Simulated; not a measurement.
# Ge, the end x = 1 of the diamond Si-Ge line (64 atoms): from LDA to hybrid functionals, part 3 of 3

Aim: see how levels and forces of Ge, the end x = 1 of the diamond Si-Ge line (64 atoms) change from semilocal to hybrid functionals, and at what cost.

Kohn-Sham DFT, PBE, PAW (set soft_2), plane waves.

The cell: 64 Ge. The host structure and its lattice constant were typed by rule, without a check against the phase diagram. The Brillouin zone is sampled at Γ only, in a cell whose shortest periodic width is 12 Å.

So far. Step 5 (Functional LDA): Forces differ from the reference by 31 meV/Å r.m.s., 13 % of their size; the pressure by -4.1 GPa. Step 6 (Functional PBEsol): Forces differ from the reference by 16 meV/Å r.m.s., 6.8 % of their size; the pressure by -2.5 GPa.

## Step 8: With scf.eigensolver.kind = "davidson"

Changed here: scf.eigensolver.kind = "davidson".

This step: Kohn-Sham DFT, PBE, PAW (set soft_2), plane waves.

Input file input.yaml:

```yaml
crystal:
  lattice:
    - [11.52, 0.0, 0.0]
    - [0.0, 11.52, 0.0]
    - [0.0, 0.0, 11.52]
  atoms:
    [... the 64 atom lines of step 2 ...]
kpoints:
  mp_grid: { grid: [1, 1, 1] }
hamiltonian:
  xc: pbe
scf:
  occupations: { method: fermi_dirac, width: 0.05 }
  eigensolver: { kind: davidson }
output:
  forces: true
  stress: true
  populations: intrinsic
  dos:
    method: { smearing: { sigma: 0.1 } }
    de: 0.1
    projected: { site_lists: { Ge: [Ge] } }
  eigenvalues: true
```

Run with:

```bash
dft run input.yaml --threads 4 --pin off --max-ram 8192MiB --backend cpu --events-out ev --progress --plain --runs-dir out
```

Numbers of over 12 decimals in the logs are rounded to 6 here.

The program printed:

```text
[...]
Crystal: 64 atoms, lattice volume = 1528.824 Å³
Basis set: ecut = 420 eV, 29855 PW (Γ), exchange–correlation on 160×160×160 points (8 copies of the dense FFT grid, shifted against one another)
Bands: 538, of which v1, the nominal top of the filled ones, is band 448 counted from 1 (447 counted from 0)
Symmetry: 1 space group operations
[...]
k-points: 1
[...]
SCF iter   1: F=—  HF=-274870.420635 eV  |F-HF|=—  |Δ(HF+E_count)|=         —  Δρ=2.04e-3  dr2=4.08e-2  ethr=1.77e-3  ⟨swp⟩=20.0  Hψ=2807  notcnv=4  reapply=1
[...]
SCF iter   9: F=—  HF=-274870.439862 eV  |F-HF|=—  |Δ(HF+E_count)|=   1.82e-7  Δρ=1.83e-6  dr2=1.58e-7  ethr=8.76e-11  ⟨swp⟩=3.0  Hψ=1117  notcnv=0
SCF iter  10: F=-274870.439862 eV  HF=-274870.439862 eV  |F-HF|=4.30e-8  |Δ(HF+E_count)|=   9.37e-9  Δρ=7.51e-7  dr2=4.77e-8  ethr=1.76e-11  ⟨swp⟩=3.0  Hψ=1051  notcnv=0
SCF 1 converged in 10 iterations: F = -274870.439862 eV  dr2 = 4.77e-8
[...]
SCF converged after 10 iterations
Free energy (F): -274870.439862 eV
[...]
Internal energy: -274870.031237 eV  (E = F + TS)
E sigma→0 (E₀):  -274870.235550 eV
Entropy (-TS):   -0.408625 eV (-6.385 meV/atom)
Fermi energy:    7.883452 eV
[...]
Σ components = -274870.439862   (vs F -274870.439862, Δ=0.00e0)
--- Forces (eV/Å), atoms counted from 1 ---
  atom   1  Ge     0.17797102    -0.10484724     0.49652793
  atom   2  Ge    -0.23951455     0.11076525     0.07062137
  atom   3  Ge    -0.04265678     0.23590977    -0.03344170
  atom   4  Ge    -0.02303164    -0.17567793    -0.55395318
[...]
atom  64  Ge    -0.17575220    -0.29095822    -0.02553921
  max |Σ_I F_I| component: 9.69e-6 eV/Å
--- Stress (GPa, compression-positive) ---
        2.271459      -0.232390       0.033700
       -0.232390       2.281890       0.067605
        0.033700       0.067605       2.265723
  P = ⅓ Tr σ = 2.2730 GPa (22.730 kbar)
--- Band table (eV) ---
[...]
--- intrinsic populations: 64 sites ---
  site symbol       q [e]
     0     Ge     13.9951
     1     Ge     14.0025
     2     Ge     14.0036
[...]
63     Ge     14.0039
  spilling = 0.000000 (of n_electrons = 896.000000)
```

It took 30 s on 4 threads of Intel Xeon 6975P-C (Granite Rapids), shared host; peak memory 2.7 GiB.

Forces differ from the reference by 0.004 meV/Å r.m.s., 0.0019 % of their size. It took 30 s and 10 cycles; the reference's time can't be set against it, since the two runs asked for unlike analyses.

## Step 9: All settings compared

Each row is set against the plane-wave reference (Kohn-Sham DFT, PBE, PAW (set soft_2), plane waves; r.m.s. force component 0.231 eV/Å). Energies are set beside the reference only for runs with its functional, potentials and electron count. Times are for 4 threads of Intel Xeon 6975P-C (Granite Rapids), shared host. The reference's time includes grids, which some other runs skip.

| run | Δ force, r.m.s. (meV/Å) | share of r.m.s. force (%) | Δ energy (meV/atom) | Δ pressure (GPa) | cycles | time | host memory (GiB) |
| --- | --- | --- | --- | --- | --- | --- | --- |
| reference | - | - | - | - | 9 | 17 s | 2.3 |
| functional HSE06 | 59.9 | 26.0 | - | -4.78 | 35 | 6.9 min | 6.1 |
| functional r2SCAN (500 eV) | 21.5 | 9.29 | - | -3.43 | 8 | 49 s | 4.8 |
| functional LDA | 30.6 | 13.3 | - | -4.14 | 9 | 16 s | 2.2 |
| functional PBEsol | 15.8 | 6.84 | - | -2.51 | 9 | 18 s | 2.3 |
| scf.eigensolver.kind = "davidson" | 0.004 | 0.0019 | 0 | 0 | 10 | 30 s | 2.7 |

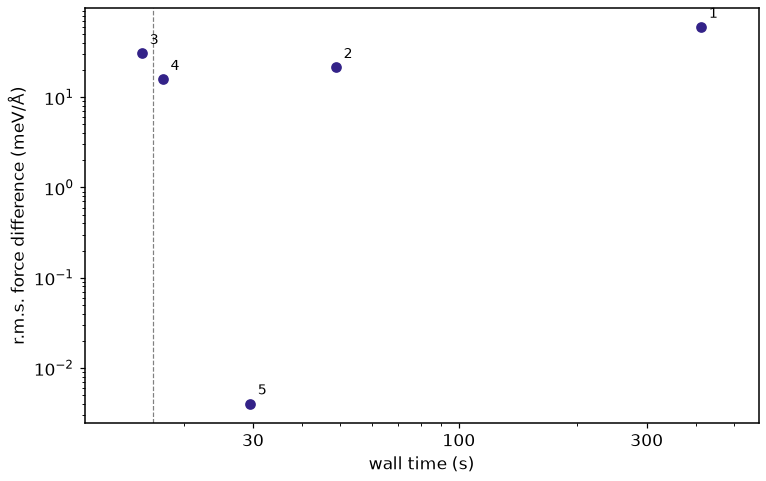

Force difference from the reference against wall time; the dashed line marks the reference's time. Points: 1 functional HSE06; 2 functional r2SCAN (500 eV); 3 functional LDA; 4 functional PBEsol; 5 scf.eigensolver.kind = "davidson".

## Step 10: The reference in detail

The comparisons rest on this run, so its electronic structure is set out here.

Length of the force by element:

| element | coordination | atoms | mean length of the force (eV/Å) | spread | least | most |
| --- | --- | --- | --- | --- | --- | --- |
| Ge | all | 64 | 0.362 | 0.170 | 0.079 | 0.855 |

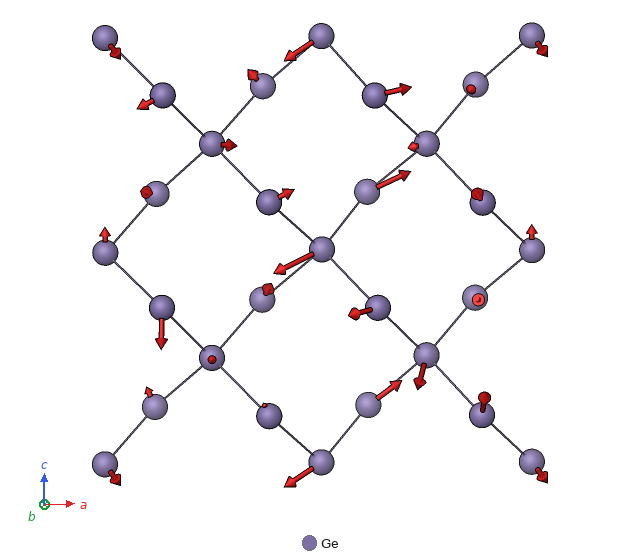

Forces as arrows; the longest in the cell is 0.855 eV/Å. Drawn is a slice 5 Å thick, seen along the normal of the ac plane.

The mean of these charges, 0.019 e, is only the charge that the projection spills.

Löwdin charges by element (they lack the spilled electrons, 0.019 e an atom on average):

| element | coordination | atoms | mean charge (e) | spread | least | most |
| --- | --- | --- | --- | --- | --- | --- |
| Ge | all | 64 | 0.0188 | 0.0031 | 0.0124 | 0.0248 |

States in the cell by windows of 1 eV, zero at the Fermi level; the larger projections on atomic orbitals stand beside the total:

| from (eV) | to (eV) | total | Ge p | Ge s |
| --- | --- | --- | --- | --- |
| -18 | -13 | 0.0 | 0.0 | 0.0 |
| -13 | -12 | 2.0 | 0.0 | 2.0 |
| -12 | -11 | 12.0 | 2.8 | 9.1 |
| -11 | -10 | 32.0 | 7.9 | 24.0 |
| -10 | -9 | 0.0 | 0.0 | 0.0 |
| -9 | -8 | 36.0 | 11.8 | 24.1 |
| -8 | -7 | 8.0 | 4.8 | 3.1 |
| -7 | -6 | 24.0 | 10.4 | 13.4 |
| -6 | -5 | 0.0 | 0.0 | 0.0 |
| -5 | -4 | 12.0 | 4.6 | 7.3 |
| -4 | -3 | 48.2 | 46.6 | 1.2 |
| -3 | -2 | 13.2 | 13.1 | 0.0 |
| -2 | -1 | 62.6 | 62.3 | 0.0 |
| -1 | 0 | 5.8 | 2.6 | 3.1 |
| 0 | 1 | 23.7 | 14.8 | 7.4 |
| 1 | 2 | 34.0 | 23.3 | 9.2 |
| 2 | 3 | 18.5 | 12.6 | 3.8 |
| 3 | 4 | 17.0 | 14.1 | 0.4 |

The curve was stored every 0.100 eV, coarse against its broadening of 0.08 eV, so these counts are rough.

Between -25 and -18 eV lie 640 more states.

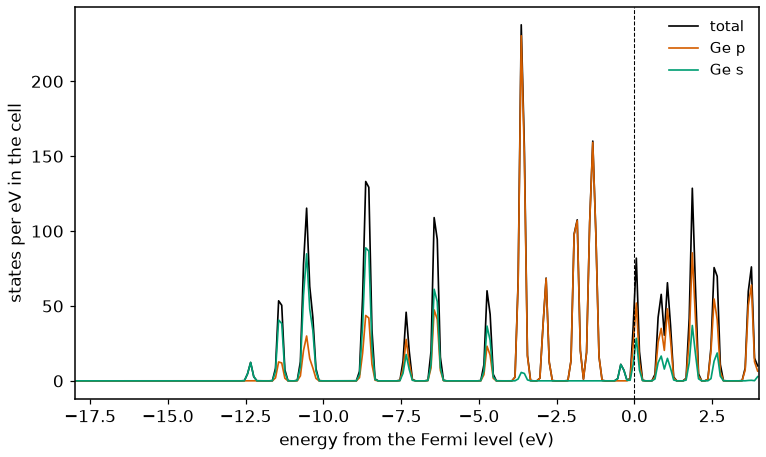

Total and projected density of states, with the broadening of the input.

The levels nearest the highest filled one (over half full), pooled over k-points and spins:

| level less the highest filled one (eV) | occupation |
| --- | --- |
| -0.868 | 2 |
| -0.855 | 2 |
| -0.847 | 2 |
| -0.830 | 2 |
| -0.818 | 2 |
| 0 | 2.00 |
| 0.421 | 0.862 |
| 0.441 | 0.677 |
| 0.444 | 0.648 |
| 0.457 | 0.535 |
| 0.465 | 0.475 |
| 0.471 | 0.438 |

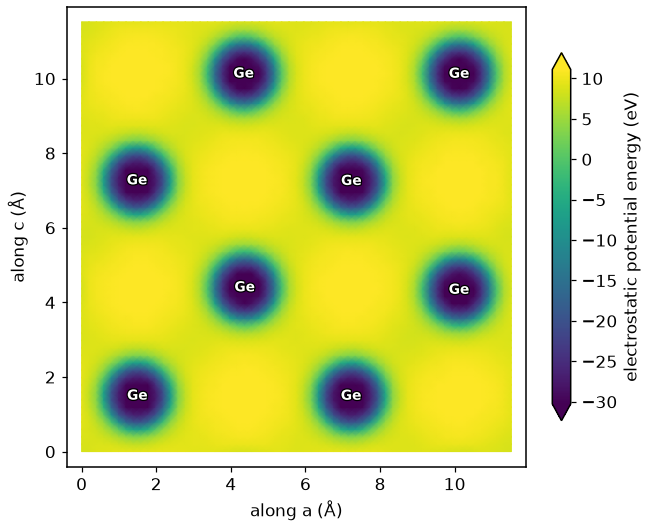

Electrostatic potential energy in the ac plane at fractional y = 0.001, with atoms of Ge within 0.2 Å of it. With pseudopotentials it is smooth inside the atoms' cores, unlike the true potential. The map starts off the cell's origin, so that atoms lie inside it.

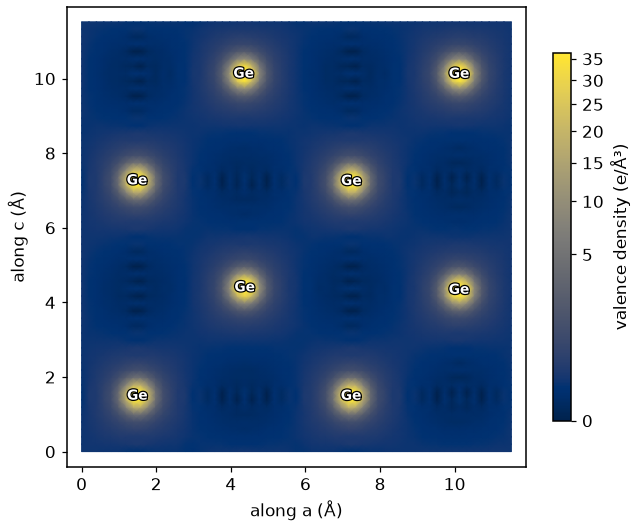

Valence density in the ac plane at fractional y = 0.001, with atoms of Ge within 0.2 Å of it. It is the smooth field of the valence electrons, not physical close to the nuclei. The map starts off the cell's origin, so that atoms lie inside it. The colour scale is stretched toward low values.

Löwdin charges run from +0.01 to +0.02 e, about a mean that is the spilled charge alone. Within 0.4 eV of the Fermi level the largest share is Ge p (62 % of the projected weight).

## Step 11: Distances and neighbours

These statistics describe the geometry on which the runs were made.

Density 5.05 g/cm³, 23.89 Å³ an atom.

Pair distribution function in bins of 0.2 Å:

| r (Å) | total |
| --- | --- |
| 2.40 | 3.31 |
| 2.60 | 2.79 |
| 2.80 | 0.00 |
| 3.00 | 0.00 |
| 3.20 | 0.00 |
| 3.40 | 0.00 |
| 3.60 | 0.00 |
| 3.80 | 0.00 |
| 4.00 | 5.65 |
| 4.20 | 1.21 |
| 4.40 | 0.00 |
| 4.60 | 0.10 |
| 4.80 | 4.91 |
| 5.00 | 0.00 |
| 5.20 | 0.00 |
| 5.40 | 0.00 |
| 5.60 | 0.06 |
| 5.80 | 1.65 |
| 6.00 | 0.00 |
| 6.20 | 2.32 |
| 6.40 | 0.57 |
| 6.60 | 0.00 |
| 6.80 | 0.00 |
| 7.00 | 4.27 |
| 7.20 | 0.31 |
| 7.40 | 2.00 |
| 7.60 | 0.72 |
| 7.80 | 0.00 |

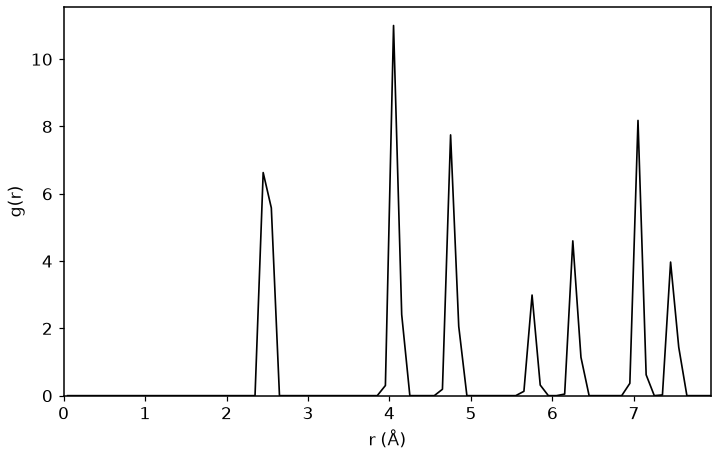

Pair distribution functions.

Bonds by pair of elements; cutoffs follow the first minimum of g(r), held within bounds set by covalent radii, and pairs that aren't listed don't count as bonded:

| pair A-B | cutoff (Å) | bonds | mean length (Å) | spread (Å) | shortest (Å) | B about A | A about B |
| --- | --- | --- | --- | --- | --- | --- | --- |
| Ge-Ge | 2.93 | 128 | 2.50 | 0.029 | 2.41 | 4 | 4 |

How many atoms have how many bonded neighbours:

| element | mean | 4 |
| --- | --- | --- |
| Ge | 4 | 64 |

Rings of the network by King's shortest-path rule, up to 12 atoms, one path for each pair of neighbours; H, halogens, alkali and alkaline-earth atoms are left out, and the last column divides by all other atoms, bonded or not:

| ring size (atoms) | rings | per network atom |
| --- | --- | --- |
| 6 | 128 | 2 |

With the cutoffs above, all Ge atoms have 4 bonded neighbours. All rings counted have 6 atoms.

A closer look about Ge57, which bears the longest force: 10 atoms, nearest first, numbered in the order of the input, with positions taken from that point.

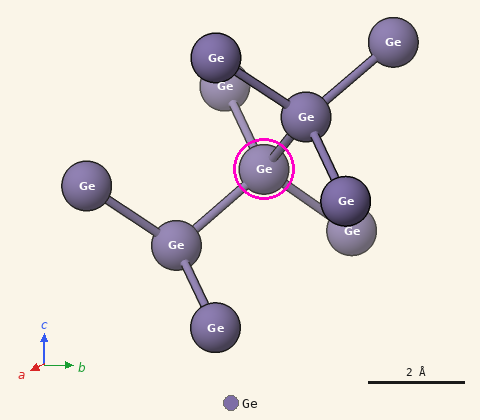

The atoms of the table, within 4.0 Å (arrows a, b, c point along x, y, z); some may hide others; the central atom is ringed.

| atom | x | y | z | distance (Å) | bonds | Löwdin charge (e) | Fx | Fy | Fz (eV/Å) |
| --- | --- | --- | --- | --- | --- | --- | --- | --- | --- |
| Ge57 | 0.00 | 0.00 | 0.00 | 0.00 | 4 | 0.02 | -0.73 | -0.30 | -0.32 |
| Ge58 | 1.32 | 1.43 | 1.42 | 2.41 | 4 | 0.02 | 0.63 | 0.12 | 0.28 |
| Ge36 | 1.41 | -1.42 | -1.46 | 2.48 | 4 | 0.02 | -0.44 | -0.43 | -0.07 |
| Ge22 | -1.52 | 1.38 | -1.47 | 2.52 | 4 | 0.02 | 0.13 | 0.27 | 0.17 |
| Ge16 | -1.53 | -1.44 | 1.41 | 2.53 | 4 | 0.02 | 0.29 | -0.07 | 0.15 |
| Ge63 | 2.77 | 2.86 | -0.02 | 3.98 | 4 | 0.01 | 0.13 | 0.17 | 0.01 |
| Ge61 | 2.82 | -0.01 | 2.84 | 4.01 | 4 | 0.01 | -0.19 | -0.10 | -0.03 |
| Ge53 | 2.82 | -0.02 | -2.88 | 4.03 | 4 | 0.02 | -0.10 | 0.27 | -0.49 |
| Ge47 | 2.81 | -2.89 | -0.06 | 4.03 | 4 | 0.02 | -0.09 | -0.25 | 0.06 |
| Ge59 | -0.09 | 2.85 | 2.86 | 4.03 | 4 | 0.02 | 0.10 | 0.13 | 0.15 |

The column of bonds counts only the pairs Ge-Ge within 2.93 Å; other neighbours, such as metal atoms beside each other in a compound, aren't counted, and periodic images can show an atom twice.

## Step 12: Results

| Quantity | Value |
| --- | --- |
| free energy per atom | -4294.8506 eV/atom |
| density | 5.049 g/cm³ |
| pressure | 2.273 GPa |
| r.m.s. force component | 0.2308 eV/Å |
| wall time of the 6 DFT runs | 9 min |

**Reading.** Of the numerical variants, scf.eigensolver.kind = "davidson" (0.0019 %) stays within 1 % of the reference. Among the changes of functional, dispersion, potentials or spin set against this reference, functional HSE06 moves the forces most, by 60 meV/Å r.m.s. (26 %).

Levels near the Fermi energy are neither full nor empty under the smearing, so no gap is quoted. With the cutoffs above, all Ge atoms have 4 bonded neighbours.

What to keep in mind: The geometry was built by rule, was displaced at random and isn't relaxed at this level: its force components are 0.23 eV/Å r.m.s. The pressure of 2.3 GPa belongs to a cell and atoms that aren't relaxed at this level.

[Logs are printed without paths, hosts, clocks, repeated set-up lines and the standing remarks that a program may print on its own settings, such as how far it seeks lower states.]

[Hosts, paths, dates, database ids (printed as entryN), source tags and the programs' standing remarks are cut or masked in the printed files.]
